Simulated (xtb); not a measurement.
# HS− (hydrosulfide): GFN2-xTB

Aim: the vertical ionisation energy of HS− (hydrosulfide) at GFN2-xTB, from 2 runs. 

Program for the calculation: xtb 6.7.1.

4 further runs of the same task are left out: 4 set aside as unsound or not needed.

## (1) Starting point

HS−: 2 atoms, total charge -1, spin state singlet. SMILES: `[SH-]`. Geometry: relaxed at PBE0-D4/def2-TZVPD.

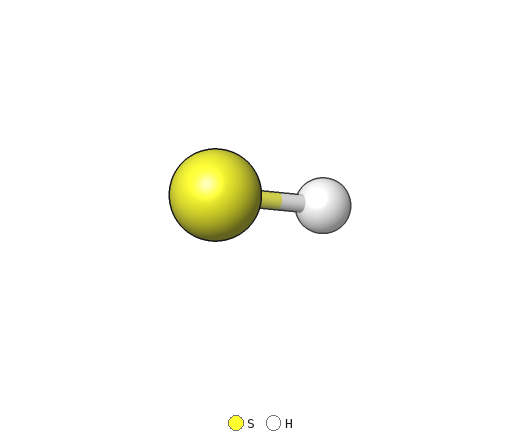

The structure, seen from a chosen angle (sulfur yellow, hydrogen white).

## (2) Energy and gradient at GFN2-xTB

Input file input.inp:

```
$chrg -1
$spin 0
$end
```

Input file coord:

```
$coord
      1.086025603822     -0.355079538817      0.558414069827  s
     -1.086025603822      0.355079538817     -0.558414069827  h
$end
```

Command:

```bash
xtb coord --json --grad -I input.inp --gfn 2 -P 1 > run.log
```

Log:

```text
* xtb version 6.7.1
   ID    Z sym.   atoms
    1   16 s      1
    2    1 h      2

           -------------------------------------------------
          |                Calculation Setup                |
           -------------------------------------------------

          program call               : xtb coord --json --grad -I input.inp --gfn 2 -P 1
          coordinate file            : coord
          omp threads                :                     1

           -------------------------------------------------
          |                 G F N 2 - x T B                 |
           -------------------------------------------------

      * Hamiltonian:
        H0-scaling (s, p, d)           1.850000    2.230000    2.230000
        zeta-weighting                 0.500000
      * Dispersion:
        s8                             2.700000
        a1                             0.520000
        a2                             5.000000
        s9                             5.000000
      * Repulsion:
        kExp                           1.500000    1.000000
        rExp                           1.000000
      * Coulomb:
        alpha                          2.000000
        third order                    shell-resolved
        anisotropic                    true
        a3                             3.000000
        a5                             4.000000
        cn-shift                       1.200000
        cn-exp                         4.000000
        max-rad                        5.000000

          ...................................................
          :                      SETUP                      :
          :.................................................:
          :  # basis functions                  11          :
          :  # atomic orbitals                  10          :
          :  # shells                            4          :
          :  # electrons                         8          :
          :  max. iterations                   250          :
          :  Hamiltonian                  GFN2-xTB          :
          :  restarted?                      false          :
          :  GBSA solvation                  false          :
          :  PC potential                    false          :
          :  electronic temp.          300.0000000     K    :
          :  accuracy                    1.0000000          :
          :  -> integral cutoff          0.2500000E+02      :
          :  -> integral neglect         0.1000000E-07      :
          :  -> SCF convergence          0.1000000E-05 Eh   :
          :  -> wf. convergence          0.1000000E-03 e    :
          :  Broyden damping             0.4000000          :
          :  net charge                         -1          :
          :  unpaired electrons                  0          :
          ...................................................

 iter      E             dE          RMSdq      gap      omega  full diag
   1     -3.9564204 -0.395642E+01  0.701E+00    5.93       0.0  T
   2     -3.9579666 -0.154617E-02  0.391E+00    5.54       1.0  T
   3     -3.9583968 -0.430237E-03  0.359E-01    5.07       1.0  T
   4     -3.9584260 -0.291474E-04  0.181E-01    5.11       1.0  T
   5     -3.9584250  0.967407E-06  0.107E-01    5.10       1.0  T
   6     -3.9584273 -0.235192E-05  0.332E-02    5.11       2.1  T
   7     -3.9584275 -0.176617E-06  0.144E-03    5.11      49.2  T
   8     -3.9584275 -0.238035E-09  0.596E-04    5.11     118.7  T
   9     -3.9584275 -0.710125E-10  0.612E-06    5.11   11557.9  T

   *** convergence criteria satisfied after 9 iterations ***

         #    Occupation            Energy/Eh            Energy/eV
      -------------------------------------------------------------
         1        2.0000           -0.4153711             -11.3028
         2        2.0000           -0.2107289              -5.7342
         3        2.0000           -0.0813918              -2.2148
         4        2.0000           -0.0813918              -2.2148 (HOMO)
         5                          0.1063710               2.8945 (LUMO)
         6                          0.2488025               6.7703
         7                          0.2488025               6.7703
         8                          0.2678324               7.2881
         9                          0.2678324               7.2881
        10                          0.6808030              18.5256
      -------------------------------------------------------------
                  HL-Gap            0.1877628 Eh            5.1093 eV
             Fermi-level            0.0124896 Eh            0.3399 eV

 SCC (total)                   0 d,  0 h,  0 min,  0.001 sec
 SCC setup                      ...        0 min,  0.000 sec (  4.447%)
 Dispersion                     ...        0 min,  0.000 sec (  1.305%)
 classical contributions        ...        0 min,  0.000 sec (  0.722%)
 integral evaluation            ...        0 min,  0.000 sec ( 11.880%)
 iterations                     ...        0 min,  0.001 sec ( 66.300%)
 molecular gradient             ...        0 min,  0.000 sec (  7.660%)
 printout                       ...        0 min,  0.000 sec (  7.000%)

         :::::::::::::::::::::::::::::::::::::::::::::::::::::
         ::                     SUMMARY                     ::
         :::::::::::::::::::::::::::::::::::::::::::::::::::::
         :: total energy              -3.950007300969 Eh    ::
         :: gradient norm              0.005000023939 Eh/a0 ::
         :: HOMO-LUMO gap              5.109285697981 eV    ::
         ::.................................................::
         :: SCC energy                -3.958427524389 Eh    ::
         :: -> isotropic ES            0.162220666430 Eh    ::
         :: -> anisotropic ES         -0.001243103504 Eh    ::
         :: -> anisotropic XC          0.002979510794 Eh    ::
         :: -> dispersion             -0.000245966384 Eh    ::
         :: repulsion energy           0.008420223419 Eh    ::
         :: add. restraining           0.000000000000 Eh    ::
         :: total charge              -1.000000000000 e     ::
         :::::::::::::::::::::::::::::::::::::::::::::::::::::

           -------------------------------------------------
          |                Property Printout                |
           -------------------------------------------------

    * Orbital Energies and Occupations

         #    Occupation            Energy/Eh            Energy/eV
      -------------------------------------------------------------
         1        2.0000           -0.4153711             -11.3028
         2        2.0000           -0.2107289              -5.7342
         3        2.0000           -0.0813918              -2.2148
         4        2.0000           -0.0813918              -2.2148 (HOMO)
         5                          0.1063710               2.8945 (LUMO)
         6                          0.2488025               6.7703
         7                          0.2488025               6.7703
         8                          0.2678324               7.2881
         9                          0.2678324               7.2881
        10                          0.6808030              18.5256
      -------------------------------------------------------------
                  HL-Gap            0.1877628 Eh            5.1093 eV
             Fermi-level            0.0124896 Eh            0.3399 eV

     #   Z          covCN         q      C6AA      α(0)
     1  16 s        0.922    -1.042   190.843    23.366
     2   1 h        0.922     0.042     2.428     2.437

 Mol. C6AA /au·bohr⁶  :        236.235880
 Mol. C8AA /au·bohr⁸  :      10424.545095
 Mol. α(0) /au        :         25.802943

Wiberg/Mayer (AO) data.
largest (>0.10) Wiberg bond orders for each atom

 ---------------------------------------------------------------------------
     #   Z sym  total        # sym  WBO       # sym  WBO       # sym  WBO
 ---------------------------------------------------------------------------
     1  16 s    0.998 --     2 h    0.998
     2   1 h    0.998 --     1 s    0.998
 ---------------------------------------------------------------------------

Topologies differ in total number of bonds
Writing topology from bond orders to xtbtopo.mol

molecular dipole:
                 x           y           z       tot (Debye)
 q only:       -1.176       0.385      -0.605
   full:       -1.339       0.438      -0.689       3.986
molecular quadrupole (traceless):
                xx          xy          yy          xz          yz          zz
 q only:       -0.960       0.578       0.620      -0.910       0.297       0.341
  q+dip:       -1.087       0.655       0.701      -1.030       0.337       0.386
   full:       -0.557       0.335       0.359      -0.527       0.172       0.198

           -------------------------------------------------
          | TOTAL ENERGY               -3.950007300969 Eh   |
          | GRADIENT NORM               0.005000023939 Eh/α |
          | HOMO-LUMO GAP               5.109285697981 eV   |
           -------------------------------------------------

------------------------------------------------------------------------
------------------------------------------------------------------------
 total:
 * wall-time:     0 d,  0 h,  0 min,  0.012 sec
 *  cpu-time:     0 d,  0 h,  0 min,  0.012 sec
 * ratio c/w:     0.998 speedup
 SCF:
 * wall-time:     0 d,  0 h,  0 min,  0.001 sec
 *  cpu-time:     0 d,  0 h,  0 min,  0.001 sec
 * ratio c/w:     0.999 speedup
```

Standard error:

```text
normal termination of xtb
```

Wall time 0.043 s (1 thread of Intel Xeon Platinum 8259CL at 2.50GHz (Skylake/Cascade Lake), shared host).

## (3) Doublet neutral HS

Input file struc.xyz:

```xyz
2

S      0.57470000    -0.18790000     0.29550000
H     -0.57470000     0.18790000    -0.29550000
```

Command:

```bash
xtb struc.xyz --grad --gfn 2 -u 1 | tee run.log
```

Log:

```text
* xtb version 6.7.1
   ID    Z sym.   atoms
    1   16 S      1
    2    1 H      2

           -------------------------------------------------
          |                Calculation Setup                |
           -------------------------------------------------

          program call               : xtb struc.xyz --grad --gfn 2 -u 1
          coordinate file            : struc.xyz
          omp threads                :                     1

           -------------------------------------------------
          |                 G F N 2 - x T B                 |
           -------------------------------------------------

      * Hamiltonian:
        H0-scaling (s, p, d)           1.850000    2.230000    2.230000
        zeta-weighting                 0.500000
      * Dispersion:
        s8                             2.700000
        a1                             0.520000
        a2                             5.000000
        s9                             5.000000
      * Repulsion:
        kExp                           1.500000    1.000000
        rExp                           1.000000
      * Coulomb:
        alpha                          2.000000
        third order                    shell-resolved
        anisotropic                    true
        a3                             3.000000
        a5                             4.000000
        cn-shift                       1.200000
        cn-exp                         4.000000
        max-rad                        5.000000

          ...................................................
          :                      SETUP                      :
          :.................................................:
          :  # basis functions                  11          :
          :  # atomic orbitals                  10          :
          :  # shells                            4          :
          :  # electrons                         7          :
          :  max. iterations                   250          :
          :  Hamiltonian                  GFN2-xTB          :
          :  restarted?                      false          :
          :  GBSA solvation                  false          :
          :  PC potential                    false          :
          :  electronic temp.          300.0000000     K    :
          :  accuracy                    1.0000000          :
          :  -> integral cutoff          0.2500000E+02      :
          :  -> integral neglect         0.1000000E-07      :
          :  -> SCF convergence          0.1000000E-05 Eh   :
          :  -> wf. convergence          0.1000000E-03 e    :
          :  Broyden damping             0.4000000          :
          :  net charge                          0          :
          :  unpaired electrons                  1          :
          ...................................................

 iter      E             dE          RMSdq      gap      omega  full diag
   1     -3.7111386 -0.371114E+01  0.193E+00    6.58       0.0  T
   2     -3.7111825 -0.438510E-04  0.112E+00    6.56       1.0  T
   3     -3.7111984 -0.158727E-04  0.182E-01    6.53       1.0  T
   4     -3.7111995 -0.113000E-05  0.489E-02    6.53       1.4  T
   5     -3.7111996 -0.775173E-07  0.967E-03    6.53       7.3  T
   6     -3.7111996 -0.924762E-08  0.226E-03    6.53      31.3  T
   7     -3.7111996 -0.937076E-09  0.272E-04    6.53     260.2  T
   8     -3.7111996 -0.412381E-11  0.391E-05    6.53    1807.5  T

   *** convergence criteria satisfied after 8 iterations ***

         #    Occupation            Energy/Eh            Energy/eV
      -------------------------------------------------------------
         1        2.0000           -0.7283274             -19.8188
         2        2.0000           -0.5027171             -13.6796
         3        1.5000           -0.4104085             -11.1678
         4        1.5000           -0.4104085             -11.1678 (HOMO)
         5                         -0.1704178              -4.6373 (LUMO)
         6                         -0.0201008              -0.5470
         7                         -0.0201008              -0.5470
         8                         -0.0174988              -0.4762
         9                         -0.0174988              -0.4762
        10                          0.4022338              10.9453
      -------------------------------------------------------------
                  HL-Gap            0.2399907 Eh            6.5305 eV
             Fermi-level           -0.3504108 Eh           -9.5352 eV

 SCC (total)                   0 d,  0 h,  0 min,  0.001 sec
 SCC setup                      ...        0 min,  0.000 sec (  4.927%)
 Dispersion                     ...        0 min,  0.000 sec (  1.193%)
 classical contributions        ...        0 min,  0.000 sec (  0.647%)
 integral evaluation            ...        0 min,  0.000 sec ( 10.982%)
 iterations                     ...        0 min,  0.001 sec ( 65.093%)
 molecular gradient             ...        0 min,  0.000 sec (  8.392%)
 printout                       ...        0 min,  0.000 sec (  7.969%)

         :::::::::::::::::::::::::::::::::::::::::::::::::::::
         ::                     SUMMARY                     ::
         :::::::::::::::::::::::::::::::::::::::::::::::::::::
         :: total energy              -3.702779355219 Eh    ::
         :: gradient norm              0.008833980266 Eh/a0 ::
         :: HOMO-LUMO gap              6.530478031986 eV    ::
         ::.................................................::
         :: SCC energy                -3.711199578639 Eh    ::
         :: -> isotropic ES            0.002824174386 Eh    ::
         :: -> anisotropic ES         -0.000076114591 Eh    ::
         :: -> anisotropic XC          0.000332091003 Eh    ::
         :: -> dispersion             -0.000154748500 Eh    ::
         :: repulsion energy           0.008420223419 Eh    ::
         :: add. restraining           0.000000000000 Eh    ::
         :: total charge               0.000000000000 e     ::
         :::::::::::::::::::::::::::::::::::::::::::::::::::::

           -------------------------------------------------
          |                Property Printout                |
           -------------------------------------------------

    * Orbital Energies and Occupations

         #    Occupation            Energy/Eh            Energy/eV
      -------------------------------------------------------------
         1        2.0000           -0.7283274             -19.8188
         2        2.0000           -0.5027171             -13.6796
         3        1.5000           -0.4104085             -11.1678
         4        1.5000           -0.4104085             -11.1678 (HOMO)
         5                         -0.1704178              -4.6373 (LUMO)
         6                         -0.0201008              -0.5470
         7                         -0.0201008              -0.5470
         8                         -0.0174988              -0.4762
         9                         -0.0174988              -0.4762
        10                          0.4022338              10.9453
      -------------------------------------------------------------
                  HL-Gap            0.2399907 Eh            6.5305 eV
             Fermi-level           -0.3504108 Eh           -9.5352 eV

     #   Z          covCN         q      C6AA      α(0)
     1  16 S        0.922    -0.172   146.337    20.461
     2   1 H        0.922     0.172     1.253     1.751

 Mol. C6AA /au·bohr⁶  :        174.622297
 Mol. C8AA /au·bohr⁸  :       7842.227302
 Mol. α(0) /au        :         22.211791

Wiberg/Mayer (AO) data.
largest (>0.10) Wiberg bond orders for each atom

 ---------------------------------------------------------------------------
     #   Z sym  total        # sym  WBO       # sym  WBO       # sym  WBO
 ---------------------------------------------------------------------------
     1  16 S    0.970 --     2 H    0.970
     2   1 H    0.970 --     1 S    0.970
 ---------------------------------------------------------------------------

Topologies differ in total number of bonds
Writing topology from bond orders to xtbtopo.mol

molecular dipole:
                 x           y           z       tot (Debye)
 q only:       -0.373       0.122      -0.192
   full:       -0.482       0.158      -0.248       1.434
molecular quadrupole (traceless):
                xx          xy          yy          xz          yz          zz
 q only:        0.000      -0.000      -0.000       0.000      -0.000      -0.000
  q+dip:        0.025      -0.015      -0.016       0.023      -0.008      -0.009
   full:        0.109      -0.066      -0.071       0.104      -0.034      -0.039

           -------------------------------------------------
          | TOTAL ENERGY               -3.702779355219 Eh   |
          | GRADIENT NORM               0.008833980266 Eh/α |
          | HOMO-LUMO GAP               6.530478031986 eV   |
           -------------------------------------------------

------------------------------------------------------------------------
------------------------------------------------------------------------
 total:
 * wall-time:     0 d,  0 h,  0 min,  0.012 sec
 *  cpu-time:     0 d,  0 h,  0 min,  0.012 sec
 * ratio c/w:     1.000 speedup
 SCF:
 * wall-time:     0 d,  0 h,  0 min,  0.002 sec
 *  cpu-time:     0 d,  0 h,  0 min,  0.002 sec
 * ratio c/w:     0.999 speedup
```

Standard error:

```text
normal termination of xtb
```

Wall time 0.042 s (1 thread of Intel Xeon Platinum 8259CL at 2.50GHz (Skylake/Cascade Lake), shared host).

## (4) Results

Level: GFN2-xTB.

| quantity | value |
| --- | --- |
| singlet HS−: total energy | -3.95001 Eh |
| singlet HS−: HOMO energy | -2.21 eV |
| singlet HS−: LUMO energy | 2.89 eV |
| singlet HS−: HOMO–LUMO gap | 5.11 eV |
| singlet HS−: dispersion energy | -0.65 kJ/mol |
| singlet HS−: largest force on an atom | 0.182 eV/Å |
| singlet HS−: mean polarisability (D4 model) | 25.8 bohr³ |
| doublet neutral HS: total energy | -3.70278 Eh |
| doublet neutral HS: dipole moment | 1.43 D |
| doublet neutral HS: HOMO energy (partly filled) | -11.17 eV |
| doublet neutral HS: LUMO energy | -4.64 eV |
| doublet neutral HS: dispersion energy | -0.41 kJ/mol |
| doublet neutral HS: largest force on an atom | 0.321 eV/Å |
| doublet neutral HS: mean polarisability (D4 model) | 22.2 bohr³ |
| vertical detachment energy (to the doublet neutral) | 6.727 eV |

The vertical ionisation energy comes to 6.73 eV (155 kcal/mol). No empirical shift is applied, and without it xTB methods put this difference several eV too high.
